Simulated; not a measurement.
# SiPbC: random occupations of a lattice

Aim: for SiPbC, see how the arrangement of the elements on one lattice changes energy, volume and gap.

All numbers below are computed with an electronic-structure code (DFT PBE, scalar-relativistic, plane waves, PAW).

## (1) The structure to begin with

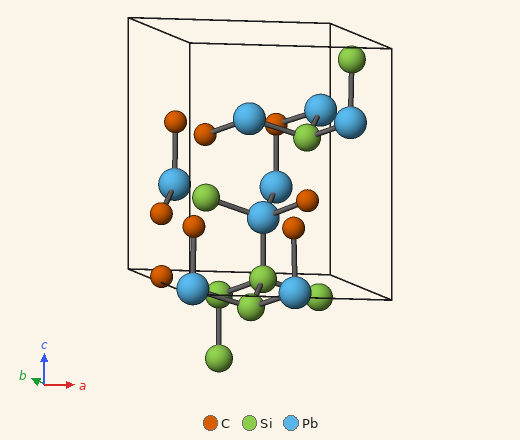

Start, viewed slightly off an axis; carbon orange, silicon green, lead blue. Each atom of the cell is drawn once.

The sites of an ideal diamond lattice, at a guessed lattice constant, take 8 Si, 8 C, 8 Pb (sublattices apart by semicolons), with a shake of 0.02 Å. Warren-Cowley parameters of the first shell (negative: unlike neighbours preferred): C-Pb -0.50, C-Si +0.06, Pb-Si -0.31. In a cell this small the draw can fall short of the order aimed at.

The coordinates stand in the first input below.

## (2) Relaxation without symmetry, coarse mesh

A cheap relaxation: coarse mesh, no symmetry, loose thresholds.

Input file input.yaml:

```yaml
crystal:
  lattice:
    - [-5.3319452, -5.3319452, 0.0]
    - [0.0, 5.3319452, 5.3319452]
    - [-5.3319452, 5.3319452, -5.3319452]
  atoms:
    - { symbol: C, position: [0.6698919097, 0.3317311421, 0.3330033446] }
    - { symbol: C, position: [0.9980496478, 0.4971372278, 0.9990222211] }
    - { symbol: C, position: [0.1625004799, 0.3296917704, 0.5846533144] }
    - { symbol: C, position: [0.9961142504, 0.4945828182, 0.2491769164] }
    - { symbol: C, position: [0.6691083349, 0.835807288, 0.5860822681] }
    - { symbol: C, position: [0.1699496785, 0.8333184816, 0.5848400271] }
    - { symbol: C, position: [0.4991080184, 0.9979756275, 0.2536476184] }
    - { symbol: C, position: [0.0068990005, 0.003213475, 0.2481796072] }
    - { symbol: Si, position: [0.1680456576, 0.3328913182, 0.3335574264] }
    - { symbol: Si, position: [0.5032999246, 0.5073876985, 0.9996943186] }
    - { symbol: Si, position: [0.3334852785, 0.6651436455, 0.6641057148] }
    - { symbol: Si, position: [0.3401807498, 0.1696800904, 0.9176835693] }
    - { symbol: Si, position: [0.8403854734, 0.1711949887, 0.9146730172] }
    - { symbol: Si, position: [0.6676885008, 0.3318117683, 0.5839210311] }
    - { symbol: Si, position: [0.3328401676, 0.6638586728, 0.9177698023] }
    - { symbol: Si, position: [0.8293438101, 0.6669661706, 0.9189246829] }
    - { symbol: Pb, position: [0.5080211826, 0.0030819439, 0.9961725851] }
    - { symbol: Pb, position: [0.0008172322, 0.9997378055, 0.0004376345] }
    - { symbol: Pb, position: [0.8314552825, 0.1644326835, 0.6638824121] }
    - { symbol: Pb, position: [0.3318329404, 0.1667774435, 0.6678122755] }
    - { symbol: Pb, position: [0.8386027862, 0.6705463449, 0.6629191648] }
    - { symbol: Pb, position: [0.668748783, 0.8366000068, 0.3364702058] }
    - { symbol: Pb, position: [0.1657397287, 0.8345969635, 0.3355230765] }
    - { symbol: Pb, position: [0.5016543297, 0.4982853807, 0.245221925] }
  symmetry: { detect: false }
basis:
  ecutwfc: 420
kpoints:
  mp_grid: { grid: [2, 2, 2], shift: [0.5, 0.5, 0.5] }
hamiltonian:
  xc: pbe
scf:
  occupations: { method: gaussian, width: 0.1 }
  lower_state_search: "off"
output:
  forces: true
  stress: true
  eigenvalues: true
relax:
  adjacent_minimum: "off"
  f_tol: 0.04
  max_steps: 50
  cell: { stress_tol: 0.3 }
```

Run with:

```bash
> dft run input.yaml --threads 4 --pin off --max-ram 9216MiB --backend cpu --events-out ev --progress --plain --runs-dir out
```

The program printed:

```text
Warning: RAYON_NUM_THREADS=4 ignored (pool sized by the plan → 4); use --threads N
Engine: dft, x86_64-unknown-linux-gnu
Pseudopotentials: kind: paw
Pseudopotential: C, paw, valence charge 4, recommended cutoff 420 eV (normal), C.paw
Pseudopotential: Si, paw, valence charge 4, recommended cutoff 420 eV (normal), Si.paw
Pseudopotential: Pb, paw, valence charge 14, recommended cutoff 420 eV (normal), Pb.paw
Functional definition: PBE
  parameter kappa = 0.804
  parameter beta = 0.06672455060314922
  exchange = pbe_x(kappa = kappa, mu = beta*pi^2/3)
  correlation = pbe_c(beta = beta)
Crystal: 24 atoms, lattice volume = 454.756 Å³
Basis set: ecut = 420 eV, 8911 PW (Γ), exchange–correlation on 108×108×128 points (8 copies of the dense FFT grid, shifted against one another)
Bands: 112, of which v1, the nominal top of the filled ones, is band 88 counted from 1 (87 counted from 0)
Symmetry: 1 space group operations
k-points: 4 of 8 (time reversal used)
Non-local potential: C, projectors of the file, l = 0: 2, l = 1: 2, l = 2: 1
Non-local potential: Si, projectors of the file, l = 0: 2, l = 1: 2, l = 2: 2
Non-local potential: Pb, projectors of the file, l = 0: 2, l = 1: 2, l = 2: 2, l = 3: 2
PAW form: soft (Blöchl's): semilocal exchange-correlation on the pseudo side does not see the compensation charge
PAW one-centre angular grid: C, 110 points (default); XC on 64 Gauss nodes
PAW one-centre angular grid: Si, 110 points (default); XC on 64 Gauss nodes
PAW one-centre angular grid: Pb, 590 points (default); XC on 64 Gauss nodes
Initial density: superposition of atomic densities (neutral atoms: chi_scale 0, normalization atom), corrected by the library's trained network
Initial wavefunctions: pseudopotential atomic-orbital guess
Functional: x = pbe(κ = 0.804, μ = 0.2195149727645171), c = pbe(β = 0.06672455060314922)
SCF iter   1: F=—  HF=-102304.066686 eV  |F-HF|=—  |Δ(HF+E_count)|=         —  Δρ=5.15e-3  dr2=2.22e-1  ethr=1.77e-3  ⟨swp⟩=11.5  Hψ=2786  notcnv=0  defer=4
preconditioner: auto → Resta (q_TF=auto, 2.329 Å⁻¹)  ε∞=3.9  [insulator: Δε(μ)=0.475 eV  Ē_g=13.682 eV  σ=0.100 eV  W_gap=1.00  n_scr=96 (ndim 8)  ℏωp=23.1 eV  f_vac=0.001  D(μ)=0.02/eV (n_scr^D=0)  ε∞_Penn≈3.9]
SCF iter   2: F=—  HF=-102304.036993 eV  |F-HF|=—  |Δ(HF+E_count)|=   2.97e-2  Δρ=2.43e-3  dr2=4.15e-2  ethr=1.26e-4  ⟨swp⟩=2.0  Hψ=632  notcnv=0  defer=11
SCF iter   3: F=—  HF=-102304.032032 eV  |F-HF|=—  |Δ(HF+E_count)|=   4.96e-3  Δρ=4.28e-4  dr2=8.23e-4  ethr=2.36e-5  ⟨swp⟩=2.0  Hψ=517  notcnv=0  defer=11
SCF iter   4: F=—  HF=-102304.032232 eV  |F-HF|=—  |Δ(HF+E_count)|=   2.01e-4  Δρ=1.09e-4  dr2=9.10e-5  ethr=4.67e-7  ⟨swp⟩=3.2  Hψ=937  notcnv=0  defer=11
SCF iter   5: F=—  HF=-102304.032244 eV  |F-HF|=—  |Δ(HF+E_count)|=   1.15e-5  Δρ=3.53e-5  dr2=8.37e-6  ethr=5.17e-8  ⟨swp⟩=2.2  Hψ=663  notcnv=0  defer=27
SCF iter   6: F=—  HF=-102304.032251 eV  |F-HF|=—  |Δ(HF+E_count)|=   6.73e-6  Δρ=8.75e-6  dr2=5.88e-7  ethr=4.76e-9  ⟨swp⟩=2.5  Hψ=733  notcnv=0  defer=27
SCF iter   7: F=-102304.032251 eV  HF=-102304.032251 eV  |F-HF|=6.87e-9  |Δ(HF+E_count)|=   4.58e-7  Δρ=2.32e-6  dr2=4.39e-8  ethr=5.68e-11  ⟨swp⟩=17.5  Hψ=3185  notcnv=0
SCF 1 converged in 7 iterations: F = -102304.032251 eV  dr2 = 4.39e-8
relax step   1: F+E_penalty+E_count = -102304.03225107 eV  Δ(F+E_penalty+E_count) = +0.000e0 eV  max|allowed force component| = 5.634e0 eV/Å  Δτ_max = 0.0000 Å  P = +11.865 GPa  Ω = 454.756 Å³  (7 SCF iters, dr2 threshold 1.00e-7 eV, accepted)
[... from here on, the SCF cycles and remarks between the steps are left out, and one step in 5 is shown ...]
relax step   2: F+E_penalty+E_count = -102312.74483124 eV  Δ(F+E_penalty+E_count) = -8.713e0 eV  max|allowed force component| = 2.698e0 eV/Å  Δτ_max = 0.1950 Å  P = +3.021 GPa  Ω = 470.356 Å³  energy of the carried Pulay correction = -9.948e-3 eV  (6 SCF iters, dr2 threshold 2.40e-6 eV, accepted)
relax step   5: F+E_penalty+E_count = -102320.58760550 eV  Δ(F+E_penalty+E_count) = -1.347e0 eV  max|allowed force component| = 1.201e0 eV/Å  Δτ_max = 0.1919 Å  P = +0.647 GPa  Ω = 464.305 Å³  energy of the carried Pulay correction = -6.129e-3 eV  (7 SCF iters, dr2 threshold 2.40e-6 eV, accepted)
relax step  10: F+E_penalty+E_count = -102322.82072539 eV  Δ(F+E_penalty+E_count) = -3.571e-1 eV  max|allowed force component| = 1.182e0 eV/Å  Δτ_max = 0.1000 Å  P = +0.585 GPa  Ω = 476.910 Å³  energy of the carried Pulay correction = -1.403e-2 eV  (7 SCF iters, dr2 threshold 2.40e-6 eV, accepted)
relax step  15: F+E_penalty+E_count = -102325.07974702 eV  Δ(F+E_penalty+E_count) = -3.638e-1 eV  max|allowed force component| = 6.247e-1 eV/Å  Δτ_max = 0.1949 Å  P = +0.234 GPa  Ω = 491.045 Å³  energy of the carried Pulay correction = -2.264e-2 eV  (8 SCF iters, dr2 threshold 2.40e-6 eV, accepted)
relax step  20: F+E_penalty+E_count = -102325.54708732 eV  Δ(F+E_penalty+E_count) = -4.749e-2 eV  max|allowed force component| = 2.941e-1 eV/Å  Δτ_max = 0.0499 Å  P = +0.003 GPa  Ω = 496.337 Å³  energy of the carried Pulay correction = -2.579e-2 eV  (9 SCF iters, accepted)
relax step  25: F+E_penalty+E_count = -102325.81299092 eV  Δ(F+E_penalty+E_count) = -5.888e-2 eV  max|allowed force component| = 8.896e-1 eV/Å  Δτ_max = 0.1918 Å  P = -0.186 GPa  Ω = 495.615 Å³  energy of the carried Pulay correction = -2.536e-2 eV  (7 SCF iters, dr2 threshold 2.40e-6 eV, accepted)
relax step  30: F+E_penalty+E_count = -102325.97942315 eV  Δ(F+E_penalty+E_count) = -3.302e-2 eV  max|allowed force component| = 6.294e-2 eV/Å  Δτ_max = 0.0699 Å  P = -0.033 GPa  Ω = 496.443 Å³  energy of the carried Pulay correction = -2.586e-2 eV  (6 SCF iters, dr2 threshold 2.40e-6 eV, accepted)
relax step  35: F+E_penalty+E_count = -102326.17364876 eV  Δ(F+E_penalty+E_count) = +2.184e-2 eV  max|allowed force component| = 9.296e-1 eV/Å  Δτ_max = 0.1477 Å  P = +0.369 GPa  Ω = 484.756 Å³  energy of the carried Pulay correction = -1.884e-2 eV  (7 SCF iters, dr2 threshold 2.40e-6 eV, rejected (line search))
relax step  40: F+E_penalty+E_count = -102326.30563432 eV  Δ(F+E_penalty+E_count) = -1.457e-2 eV  max|allowed force component| = 8.041e-2 eV/Å  Δτ_max = 0.0716 Å  P = +0.011 GPa  Ω = 480.875 Å³  energy of the carried Pulay correction = -1.647e-2 eV  (7 SCF iters, dr2 threshold 4.17e-7 eV, accepted)
relax step  45: F+E_penalty+E_count = -102326.37860333 eV  Δ(F+E_penalty+E_count) = -2.849e-2 eV  max|allowed force component| = 1.606e-1 eV/Å  Δτ_max = 0.1220 Å  P = -0.013 GPa  Ω = 478.530 Å³  energy of the carried Pulay correction = -1.503e-2 eV  (7 SCF iters, dr2 threshold 8.77e-7 eV, accepted)
relax step  50: F+E_penalty+E_count = -102326.49728630 eV  Δ(F+E_penalty+E_count) = -1.817e-2 eV  max|allowed force component| = 8.613e-2 eV/Å  Δτ_max = 0.0440 Å  P = -0.008 GPa  Ω = 475.919 Å³  energy of the carried Pulay correction = -1.341e-2 eV  (8 SCF iters, accepted)
Step failed. What follows is not a result of the run: it is the report of the last solve that finished, which converged after 8 SCF iterations.
Free energy (F): -102326.497286 eV
Harris-Foulkes:  -102326.497286 eV  (|F-HF|=2.47e-10)
Internal energy: -102326.494161 eV  (E = F + TS)
E sigma→0 (E₀):  -102326.495724 eV
Entropy (-TS):   -0.003126 eV (-0.130 meV/atom)
Fermi energy:    8.631917 eV
--- Per-component energies (eV) ---
  E_band       = -386.522783
  E_kinetic    = 3331.081813
  E_local      = -11427.276702  (includes V_loc(G=0)·N_el)
  E_nonlocal   = 3221.817175
  E_hartree    = 4571.109637
  E_xc         = -2583.432674
  E_vxc        = -1898.738499  (∫ρ·V_xc dr)
  E_paw        = -88141.627053  (= ΣΔE_a)
  E_vpaw       = -2755.626556  (= ΣTr[D̂ρ^β])
  E_aug_tail   = 0.000964  (compensation charges beyond the density's cutoff)
  E_ewald      = -11298.167320
  E_smearing   = -0.003126  (= −TS)
  E_closure    = 0.000000  (closes the sum)
  Σ components = -102326.497286   (vs F -102326.497286, Δ=0.00e0)
--- Forces (eV/Å), atoms counted from 1 ---
  atom   1  C      0.03876531    -0.07111114     0.03304030
  atom   2  C      0.01114555     0.07685000    -0.07815766
  atom   3  C     -0.00794342     0.02917157    -0.00235620
  atom   4  C     -0.04308858     0.08613210    -0.02658409
  atom   5  C     -0.00967999     0.00437815    -0.01214246
  atom   6  C      0.01131388     0.02779866    -0.00502195
  atom   7  C      0.00750112     0.03537218    -0.01926677
  atom   8  C     -0.01561114    -0.02189762     0.03261356
  atom   9  Si     0.03701182    -0.03814554    -0.00515907
  atom  10  Si     0.00889127    -0.01681102    -0.00487735
  atom  11  Si     0.00606715    -0.00941301    -0.01681503
  atom  12  Si     0.01374129    -0.00086854     0.01266021
  atom  13  Si    -0.02305937    -0.04268481     0.04837871
  atom  14  Si     0.00772620    -0.02822116    -0.01562696
  atom  15  Si     0.01850235     0.01268302     0.00316500
  atom  16  Si    -0.01572629    -0.03358384     0.04589856
  atom  17  Pb    -0.02909982    -0.00242489    -0.02816759
  atom  18  Pb    -0.02396916     0.01303622    -0.01096215
  atom  19  Pb     0.01975017    -0.05038707     0.04884732
  atom  20  Pb     0.00499284     0.01172462     0.00601747
  atom  21  Pb    -0.00088846     0.00584469    -0.01623104
  atom  22  Pb    -0.01581304    -0.00723785     0.01328859
  atom  23  Pb     0.00049532     0.00466987     0.00513269
  atom  24  Pb    -0.00100361     0.01511930    -0.00767500
  max |Σ_I F_I| component: 2.14e-5 eV/Å
--- Stress (GPa, compression-positive) ---
       -0.070873       0.013581       0.004748
        0.013581      -0.113329      -0.014178
        0.004748      -0.014178      -0.138570
  P = ⅓ Tr σ = -0.1076 GPa (-1.076 kbar)
--- Band table (eV) ---
[... 4 lines left out ...]
End of that report.
Error: variable-cell relaxation did not converge after 50 steps: max|allowed force component| = 8.61e-2 eV/Å (threshold 4.0e-2), largest principal stress residual = 4.70e-2 GPa on the free part of the cell (threshold 3.0e-1). Raise `relax.max_steps` over both its present limit and 50, loosen the thresholds, or start from a cell closer to the target (`relax.cell.p_target` or `relax.cell.sigma_target`). Where this run's directory can be resumed (`checkpoint.write`), a resume goes on for up to `relax.max_steps` more
```

Run time: 11 min. Hardware: 4 threads of AMD EPYC 7R43 (Zen 3), shared host; peak memory 1.3 GiB.

Step by step, one in 2:

```csv
step,energy from step 1 (eV/cell),largest force component (eV/Å),pressure (GPa),volume (Å³)
1,0.0000,5.6336,11.86,454.76
3,-12.6945,1.7977,0.70,469.61
5,-16.5554,1.2012,0.65,464.30
7,-17.7354,5.5367,2.31,466.73
9,-18.4314,0.9478,0.79,473.15
11,-19.3112,1.2633,0.03,484.50
13,-20.2895,0.7215,-0.42,493.94
15,-21.0475,0.6247,0.23,491.05
17,-21.3147,1.0902,0.03,496.15
19x,-21.4550,0.7221,0.06,497.88
21,-21.5486,0.2286,-0.03,496.17
23,-21.6352,1.1758,-0.20,494.19
25,-21.7807,0.8896,-0.19,495.62
27,-21.8779,0.6335,-0.14,498.05
29,-21.9142,0.2145,-0.22,498.00
31,-21.9736,0.1887,-0.05,493.85
33,-22.0885,0.4567,-0.14,487.38
35x,-22.1414,0.9296,0.37,484.76
37,-22.2429,0.0963,0.05,483.06
39,-22.2588,0.0816,-0.03,483.01
41x,-22.2740,0.1721,0.13,479.23
43,-22.2976,0.1054,-0.04,480.41
45,-22.3464,0.1606,-0.01,478.53
47,-22.3828,0.2990,0.18,476.74
49x,-22.4238,0.2853,0.08,476.77
50,-22.4650,0.0861,-0.01,475.92
```

Step 1 is the start. 6 steps were tried and not accepted (8, 19, 35, 38, 41, 49; marked x where the table lists them). It did not converge within 50 steps.

| input's cell | before | last step | change |
| --- | --- | --- | --- |
| a (Å) | 7.541 | 6.770 | -10.2 % |
| b (Å) | 7.541 | 7.383 | -2.1 % |
| c (Å) | 9.235 | 11.384 | +23.3 % |
| α (°) | 90.00 | 94.65 | +4.65° |
| β (°) | 90.00 | 92.69 | +2.69° |
| γ (°) | 120.00 | 122.42 | +2.42° |
| volume (Å³/atom) | 18.95 | 19.83 | +4.7 % |

Largest move: Si13, 2.36 Å, apart from the change of the cell.

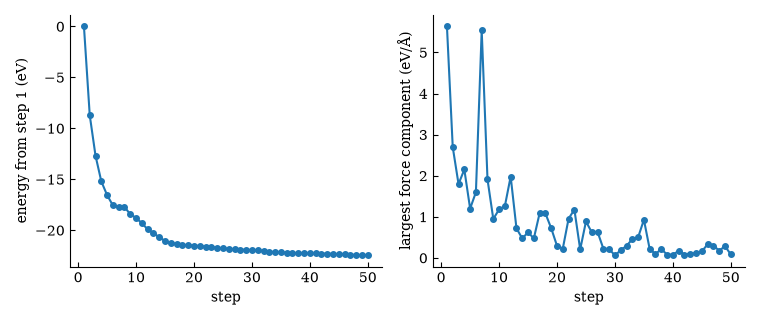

How energy and force went from step to step.

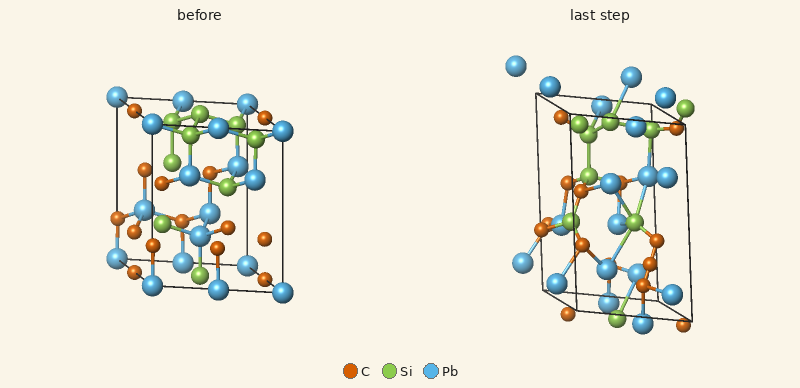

Before and after, at one scale, seen slightly off an axis. One cell is drawn; atoms on the faces stand again on the opposite ones.

(Part 1 of 2 ends here.)
